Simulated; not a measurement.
linear Cs chain: transmission against energy.

Computed with an electronic-structure code: DFT PBE, plane waves, PAW; transmission of a junction in a chain. Settings: stretch of the bond 4.2 Å, cutoff 420 eV, 1×1×2 k-mesh, smearing width 0.05 eV. The program's warnings: bands taken in and xc potential rough in thin density. Spin-orbit coupling is left out.

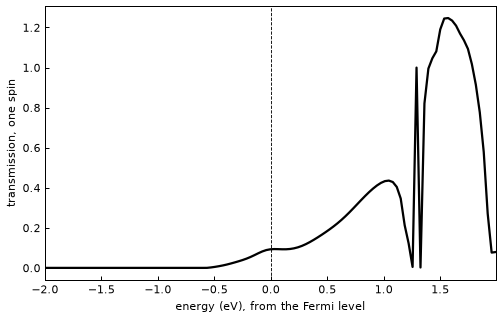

Transmission, one spin against energy.

What does this show?

At the Fermi level the transmission is 0.0929. Each channel passes at most one electron wave, so a value between whole numbers means that at least one channel is partly reflected.

Measured cost: 6.1 min on 8 threads of Arm Neoverse V2, shared host (SCF, transmission and DOS, PBE, Cs, 12 atoms, k-mesh 1×1×2, cutoff 420 eV).

[Hosts, paths, dates, database ids (printed as entryN), source tags and the programs' standing remarks are cut or masked in the printed files.]
